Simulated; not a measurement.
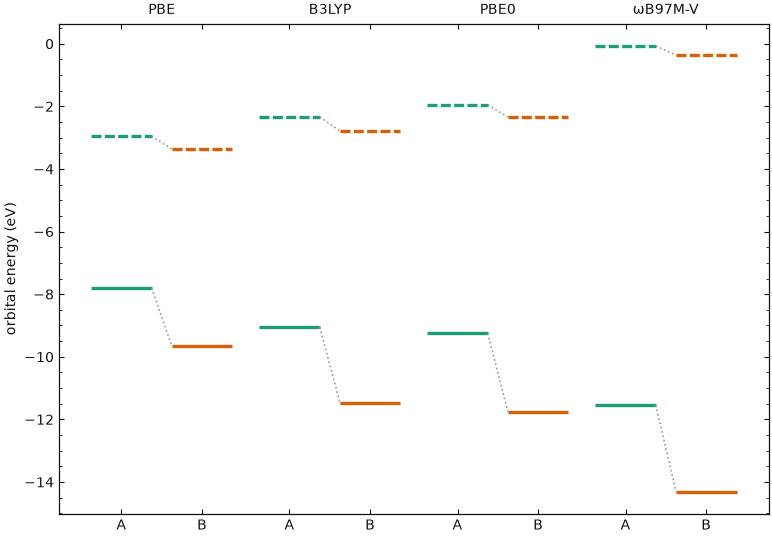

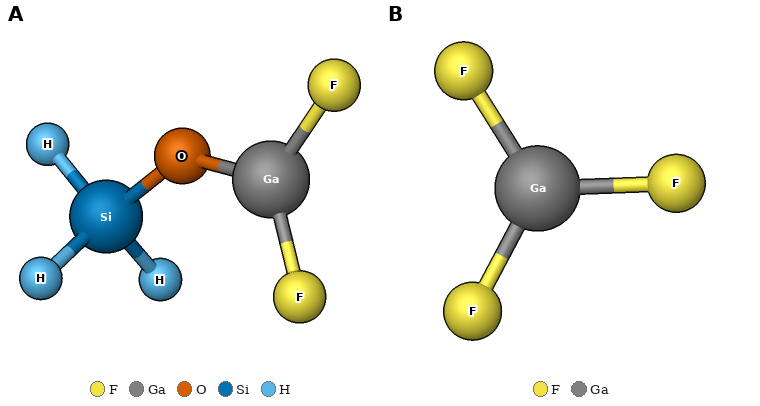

One change: A, GaSiH₃OF₂ (SMILES [F][Ga]([F])[O][SiH3]), becomes B, GaF₃ (SMILES [F][Ga]([F])[F]). SiH₃O (bound through O) on Ga is replaced by F. HOMO (solid) and LUMO (dashed) computed in def2-TZVPP at PBE0-D4/def2-TZVP geometries, both minima by their frequencies, gas phase.

What does the change do to HOMO and LUMO?

PBE: the HOMO falls by 1.85 eV, the LUMO falls by 0.41 eV, and the separation goes from 4.86 to 6.29 eV. B3LYP: the HOMO falls by 2.41 eV, the LUMO falls by 0.44 eV, and the separation goes from 6.72 to 8.68 eV. PBE0: the HOMO falls by 2.51 eV, the LUMO falls by 0.39 eV, and the separation goes from 7.30 to 9.43 eV. ωB97M-V: the HOMO falls by 2.76 eV, the LUMO falls by 0.29 eV, and the separation goes from 11.48 to 13.95 eV.

Do the functionals agree on the effect?

They agree on the direction for both levels; the HOMO shift lies between −2.76 and −1.85 eV and the LUMO shift between −0.44 and −0.29 eV, while the separations themselves differ by up to 7.7 eV between functionals.

Caveats: one conformer of each flexible molecule.
